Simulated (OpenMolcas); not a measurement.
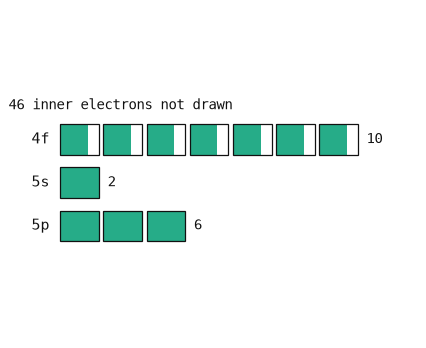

The outer shells of the leading configuration of the lowest level: a box for each of the 2l + 1 orbitals, shaded by the share of the shell that is filled, with the electron count at the right.

Dy²⁺ complex: multiconfigurational calculation (part 1 of 2)

Dy²⁺ with 6 ligands (Br; octahedron, 2.98 Å), neutralised by 6 outer point charges of +0.67 e, whose field is part of the energies. Computed at this level: state-averaged CASSCF, active space 10 electrons in the shell 4f, basis ANO-RCC-VDZP on the metal and ANO-RCC-VDZP on the ligands, DKH2 scalar Hamiltonian, spin-orbit coupling by RASSI with atomic mean-field integrals (OpenMolcas).

The input:
```
&GATEWAY
Coord
7

Dy 0.0 0.0 0.0
Br 2.980000 0.000000 0.000000
Br 0.000000 2.980000 0.000000
Br -2.980000 0.000000 0.000000
Br 0.000000 -2.980000 0.000000
Br 0.000000 0.000000 2.980000
Br 0.000000 0.000000 -2.980000
Basis=Dy.ANO-RCC-VDZP,Br.ANO-RCC-VDZP
Group=XYZ
NoMove
AngMom=0.0 0.0 0.0
AMFI
RICD
XField
3 Angstrom 0
6.180000 0.000000 0.000000 0.666667
0.000000 6.180000 0.000000 0.666667
0.000000 0.000000 6.180000 0.666667
&SEWARD
&RASSCF
FileOrb=start.orb
Symmetry=1
Spin=5
nActEl=10 0 0
Inactive=69 66
Ras2=0 7
CIRoot=35 35 1
SDav=35
CIMx=300
Iter=150 100
PrWF=0.3
OrbListing=Nothing
MaxOrb=0
LevShft=1.0
>>> COPY $Project.JobIph JOB001
&RASSCF
FileOrb=start.orb
Symmetry=1
Spin=3
nActEl=10 0 0
Inactive=69 66
Ras2=0 7
CIRoot=162 162 1
SDav=210
CIMx=300
Iter=150 100
PrWF=0.3
OrbListing=Nothing
MaxOrb=0
CIOnly
LevShft=1.0
>>> COPY $Project.JobIph JOB002
&RASSCF
FileOrb=start.orb
Symmetry=1
Spin=1
nActEl=10 0 0
Inactive=69 66
Ras2=0 7
CIRoot=162 162 1
SDav=196
CIMx=300
Iter=150 100
PrWF=0.3
OrbListing=Nothing
MaxOrb=0
CIOnly
LevShft=1.0
>>> COPY $Project.JobIph JOB003
&RASSI
NrOfJobIphs=3 33 106 31
1 2 3 4 5 6 7 8 9 10 11 12 13 14 15 16 17 18 19 20 21 22 23 24 25 26 27
28 29 30 31 32 33
1 2 3 4 5 6 7 8 9 10 11 12 13 14 15 16 17 18 19 20 21 22 23 24 25 26 27
28 29 30 31 32 33 34 35 36 37 38 39 40 41 42 43 44 45 46 47 48 49 50 51
52 53 54 55 56 57 58 59 60 61 62 63 64 65 66 67 68 69 70 71 72 73 74 75
76 77 78 79 80 81 82 83 84 85 86 87 88 89 90 91 92 93 94 95 96 97 98 99
100 101 102 103 104 105 106
1 2 3 4 5 6 7 8 9 10 11 12 13 14 15 16 17 18 19 20 21 22 23 24 25 26 27
28 29 30 31
IphNames
JOB001
JOB002
JOB003
EJob
SpinOrbit
DIPRint=1.0
SOCoupling=1000.0
Subsets=2
Property=9
'ANGMOM' 1 'ANGMOM' 2 'ANGMOM' 3 'MLTPL  1' 1 'MLTPL  1' 2 'MLTPL  1' 3
'AMFI' 1 'AMFI' 2 'AMFI' 3
SOProperty=3
'ANGMOM' 1 'ANGMOM' 2 'ANGMOM' 3
```

The file start.orb holds starting orbitals from an earlier step. A driver script formed the levels outside the program, from RASSI's spin-orbit matrix and the active-space energies, averaged over the components of each term or state.

Command:
```bash
OMP_NUM_THREADS=1 MOLCAS_MEM=2457 MOLCAS_PROJECT=a pymolcas a.inp > a.log  # once for each step of the input, in one work folder
```

The program's output (extracts):
```
--- SEWARD ---
Basis set label: DY.ANO-RCC...7S6P4D2F1G.

      Electronic valence basis set:
      ------------------
      Associated Effective Charge  66.000000 au
      Associated Actual Charge     66.000000 au
      Nuclear Model: Point charge

      Shell  nPrim  nBasis  Cartesian Spherical Contaminant
         s      25       7        X
         p      22       6        X
         d      15       4                 X
         f      11       2                 X
         g       4       1                 X
                  Relativistic Douglas-Kroll-Hess integrals:
                    - DKH order of Hamiltonian: 2
                    - DKH order of Properties : 0
                  Atomic mean-field integrals
--- RASSCF ---
Wave function specifications:
      -----------------------------

      Number of closed shell electrons         270
      Number of electrons in active shells      10
      Max number of holes in RAS1 space          0
      Max nr of electrons in RAS3 space          0
      Number of inactive orbitals              135
      Number of active orbitals                  7
      Number of secondary orbitals              88
      Spin quantum number                      2.0
      State symmetry                             1
Orbital specifications:
      -----------------------

      Symmetry species                           1   2
                                                ag  au
      Frozen orbitals                            0   0
      Inactive orbitals                         69  66
      Active orbitals                            0   7
      RAS1 orbitals                              0   0
      RAS2 orbitals                              0   7
      RAS3 orbitals                              0   0
      Secondary orbitals                        48  40
      Deleted orbitals                           0   0
      Number of basis functions                117 113
      Number of CSFs                            35
      Number of root(s) required                35
      Iter CI   SX   CI       RASSCF       Energy    max ROT     max BLB   max BLB  Level Ln srch  Step   QN
          iter iter root      energy       change     param      element    value   shift minimum  type update
 Nr of preliminary CI iterations:   1
      Total energies have been shifted. Add               -27000.00 au
        1   1   17    0  -773.41563205    0.00E+00  -4.01E-02   19  88 2 -1.36E-01*  0.68   0.00    SX    NO
        2   1   16    0  -773.64415368   -2.29E-01* -2.20E-02   70  77 2  8.87E-02*  0.82   0.00    SX    NO
        3   1   16    0  -773.68442186   -4.03E-02*  1.67E-02   70  77 2 -7.50E-02*  0.65   0.00    SX    NO
        4   1   15    0  -773.69519943   -1.08E-02* -1.41E-02   68  75 2  6.78E-02*  0.77   0.00    SX    NO
        5   1   15    0  -773.69899556   -3.80E-03*  6.14E-03   70  77 2 -5.71E-02*  0.65   0.60    QN   YES
        6   1   14    0  -773.70337058   -4.38E-03*  3.99E-03   64  72 1  8.82E-03*  0.70   1.15    QN   YES
        7   1   13    0  -773.70385948   -4.89E-04*  2.66E-03   64  72 1  4.07E-03*  0.70   1.68    LS   YES
        8   1   12    0  -773.70395548   -9.60E-05* -7.13E-04   70  77 2  5.10E-03*  0.70   1.02    QN   YES
        9   1   12    0  -773.70400962   -5.41E-05*  3.31E-04   70  77 2  1.17E-03*  0.70   1.47    LS   YES
       10   1   11    0  -773.70401564   -6.02E-06* -2.82E-04   68  75 2 -6.83E-04*  0.70   1.00    QN   YES
       11   1   11    0  -773.70401979   -4.15E-06*  3.01E-04   22  84 1 -3.85E-04*  0.70   2.07    LS   YES
       12   1   10    0  -773.70402101   -1.21E-06*  5.81E-05   64 112 1 -1.73E-04*  0.70   0.86    QN   YES
       13   1    9    0  -773.70402135   -3.42E-07*  7.41E-05   22  92 1 -8.43E-05   0.70   2.28    LS   YES
       14   1    9    0  -773.70402140   -5.49E-08*  3.89E-05   64  72 1 -7.20E-05   0.70   0.63    QN   YES
       15   1    7    0  -773.70402148   -7.34E-08* -1.92E-05   22  84 1 -2.38E-05   0.70   1.17    QN   YES
       16   1    7    0  -773.70402148   -6.78E-09  -7.71E-06   19  91 1  7.39E-06   0.70   1.30    QN   YES
      Convergence after 16 iterations
       17   1    7    0  -773.70402149   -1.75E-09  -7.71E-06   25  83 2 -2.40E-06   0.70   1.30    QN   YES
      Natural orbitals and occupation numbers for root  1
      sym 2:   1.000000   1.835890   1.164110   1.164110   1.164110   1.835890   1.835890
      Natural orbitals and occupation numbers for root  2
      sym 2:   1.535625   1.039834   1.845413   1.386950   1.144031   1.592934   1.455213
      Natural orbitals and occupation numbers for root  3
      sym 2:   1.138925   1.612776   1.553833   1.041518   1.369979   1.848727   1.434242
::    RASSCF root number  1 Total energy: -27773.77879538
::    RASSCF root number  2 Total energy: -27773.77869496
::    RASSCF root number  3 Total energy: -27773.77869496
::    RASSCF root number  4 Total energy: -27773.77869496
::    RASSCF root number  5 Total energy: -27773.77859470
::    RASSCF root number  6 Total energy: -27773.77859470
::    RASSCF root number  7 Total energy: -27773.77851623
::    RASSCF root number  8 Total energy: -27773.77851623
::    RASSCF root number  9 Total energy: -27773.77851623
::    RASSCF root number 10 Total energy: -27773.77850402
::    RASSCF root number 11 Total energy: -27773.77843202
::    RASSCF root number 12 Total energy: -27773.77843202
::    RASSCF root number 13 Total energy: -27773.77843202
::    RASSCF root number 14 Total energy: -27773.70406277
::    RASSCF root number 15 Total energy: -27773.70406277
::    RASSCF root number 16 Total energy: -27773.70406277
::    RASSCF root number 17 Total energy: -27773.70403510
::    RASSCF root number 18 Total energy: -27773.70402142
::    RASSCF root number 19 Total energy: -27773.70397761
::    RASSCF root number 20 Total energy: -27773.70397761
::    RASSCF root number 21 Total energy: -27773.70397761
::    RASSCF root number 22 Total energy: -27773.66162901
::    RASSCF root number 23 Total energy: -27773.66162901
::    RASSCF root number 24 Total energy: -27773.66162901
::    RASSCF root number 25 Total energy: -27773.66147062
::    RASSCF root number 26 Total energy: -27773.66147062
::    RASSCF root number 27 Total energy: -27773.66129869
::    RASSCF root number 28 Total energy: -27773.66129869
::    RASSCF root number 29 Total energy: -27773.66129869
::    RASSCF root number 30 Total energy: -27773.66106733
--- RASSCF ---
Wave function specifications:
      -----------------------------

      Number of closed shell electrons         270
      Number of electrons in active shells      10
      Max number of holes in RAS1 space          0
      Max nr of electrons in RAS3 space          0
      Number of inactive orbitals              135
      Number of active orbitals                  7
      Number of secondary orbitals              88
      Spin quantum number                      1.0
      State symmetry                             1
Orbital specifications:
      -----------------------

      Symmetry species                           1   2
                                                ag  au
      Frozen orbitals                            0   0
      Inactive orbitals                         69  66
      Active orbitals                            0   7
      RAS1 orbitals                              0   0
      RAS2 orbitals                              0   7
      RAS3 orbitals                              0   0
      Secondary orbitals                        48  40
      Deleted orbitals                           0   0
      Number of basis functions                117 113
      Number of CSFs                           210
      Number of root(s) required               162
      Iter CI   SX   CI       RASSCF       Energy    max ROT     max BLB   max BLB  Level Ln srch  Step   QN
          iter iter root      energy       change     param      element    value   shift minimum  type update
 Nr of preliminary CI iterations:   1
        1   1    0    0-27773.60311663    0.00E+00   0.00E+00   70  77 2 -9.69E-03*  0.00   0.00    SX    NO
      Natural orbitals and occupation numbers for root  1
      sym 2:   1.425347   1.443576   1.409799   1.431194   1.411585   1.439096   1.439402
      Natural orbitals and occupation numbers for root  2
      sym 2:   1.439264   1.410994   1.425347   1.431331   1.439944   1.443679   1.409440
      Natural orbitals and occupation numbers for root  3
      sym 2:   1.407026   1.406608   1.443713   1.444779   1.431908   1.425348   1.440618
::    RASSCF root number  1 Total energy: -27773.69023210
::    RASSCF root number  2 Total energy: -27773.69023210
::    RASSCF root number  3 Total energy: -27773.69023210
::    RASSCF root number  4 Total energy: -27773.69022590
::    RASSCF root number  5 Total energy: -27773.69022590
::    RASSCF root number  6 Total energy: -27773.69022590
::    RASSCF root number  7 Total energy: -27773.69014568
::    RASSCF root number  8 Total energy: -27773.69012569
::    RASSCF root number  9 Total energy: -27773.69012569
::    RASSCF root number 10 Total energy: -27773.69012569
::    RASSCF root number 11 Total energy: -27773.69011338
::    RASSCF root number 12 Total energy: -27773.69011338
::    RASSCF root number 13 Total energy: -27773.69008911
::    RASSCF root number 14 Total energy: -27773.69008911
::    RASSCF root number 15 Total energy: -27773.69008911
::    RASSCF root number 16 Total energy: -27773.66550392
::    RASSCF root number 17 Total energy: -27773.66550392
::    RASSCF root number 18 Total energy: -27773.66550392
::    RASSCF root number 19 Total energy: -27773.66547024
::    RASSCF root number 20 Total energy: -27773.66547024
::    RASSCF root number 21 Total energy: -27773.66547024
::    RASSCF root number 22 Total energy: -27773.66545968
::    RASSCF root number 23 Total energy: -27773.66545968
::    RASSCF root number 24 Total energy: -27773.66544424
::    RASSCF root number 25 Total energy: -27773.66544424
::    RASSCF root number 26 Total energy: -27773.66544424
::    RASSCF root number 27 Total energy: -27773.65613282
::    RASSCF root number 28 Total energy: -27773.65613282
::    RASSCF root number 29 Total energy: -27773.65613282
::    RASSCF root number 30 Total energy: -27773.65604770
--- RASSCF ---
Wave function specifications:
      -----------------------------

      Number of closed shell electrons         270
      Number of electrons in active shells      10
      Max number of holes in RAS1 space          0
      Max nr of electrons in RAS3 space          0
      Number of inactive orbitals              135
      Number of active orbitals                  7
      Number of secondary orbitals              88
      Spin quantum number                      0.0
      State symmetry                             1
Orbital specifications:
      -----------------------

      Symmetry species                           1   2
                                                ag  au
      Frozen orbitals                            0   0
      Inactive orbitals                         69  66
      Active orbitals                            0   7
      RAS1 orbitals                              0   0
      RAS2 orbitals                              0   7
      RAS3 orbitals                              0   0
      Secondary orbitals                        48  40
      Deleted orbitals                           0   0
      Number of basis functions                117 113
      Number of CSFs                           196
      Number of root(s) required               162
      Iter CI   SX   CI       RASSCF       Energy    max ROT     max BLB   max BLB  Level Ln srch  Step   QN
          iter iter root      energy       change     param      element    value   shift minimum  type update
 Nr of preliminary CI iterations:   1
        1   1    0    0-27773.52818992    0.00E+00   0.00E+00   70  77 2 -1.71E-02*  0.00   0.00    SX    NO
      Natural orbitals and occupation numbers for root  1
      sym 2:   1.118718   1.653605   1.282129   1.315370   1.282088   1.694936   1.653153
      Natural orbitals and occupation numbers for root  2
      sym 2:   1.113676   1.743823   1.279383   1.289162   1.318750   1.651561   1.603645
      Natural orbitals and occupation numbers for root  3
      sym 2:   1.113680   1.743794   1.318747   1.289155   1.279387   1.651555   1.603682
::    RASSCF root number  1 Total energy: -27773.63618865
::    RASSCF root number  2 Total energy: -27773.63618865
::    RASSCF root number  3 Total energy: -27773.63618865
::    RASSCF root number  4 Total energy: -27773.63615179
::    RASSCF root number  5 Total energy: -27773.63615179
::    RASSCF root number  6 Total energy: -27773.63610883
::    RASSCF root number  7 Total energy: -27773.63610882
::    RASSCF root number  8 Total energy: -27773.63610882
::    RASSCF root number  9 Total energy: -27773.63609283
::    RASSCF root number 10 Total energy: -27773.63609283
::    RASSCF root number 11 Total energy: -27773.63609283
::    RASSCF root number 12 Total energy: -27773.63599493
::    RASSCF root number 13 Total energy: -27773.63593099
::    RASSCF root number 14 Total energy: -27773.63593099
::    RASSCF root number 15 Total energy: -27773.63593099
::    RASSCF root number 16 Total energy: -27773.63591769
::    RASSCF root number 17 Total energy: -27773.63591769
::    RASSCF root number 18 Total energy: -27773.62006402
::    RASSCF root number 19 Total energy: -27773.62006402
::    RASSCF root number 20 Total energy: -27773.62006402
::    RASSCF root number 21 Total energy: -27773.61964424
::    RASSCF root number 22 Total energy: -27773.61964424
::    RASSCF root number 23 Total energy: -27773.60768248
::    RASSCF root number 24 Total energy: -27773.60755030
::    RASSCF root number 25 Total energy: -27773.60755030
::    RASSCF root number 26 Total energy: -27773.60755030
::    RASSCF root number 27 Total energy: -27773.60744633
::    RASSCF root number 28 Total energy: -27773.60744633
::    RASSCF root number 29 Total energy: -27773.60734484
::    RASSCF root number 30 Total energy: -27773.60734484
```

(Continued in part 2.) Outcome of the run: converged.

Timing: the OpenMolcas run behind this (7 atoms in its input) needed 3.3 min of wall time on one thread of Arm Neoverse V1. The host was shared, so the time is rough.
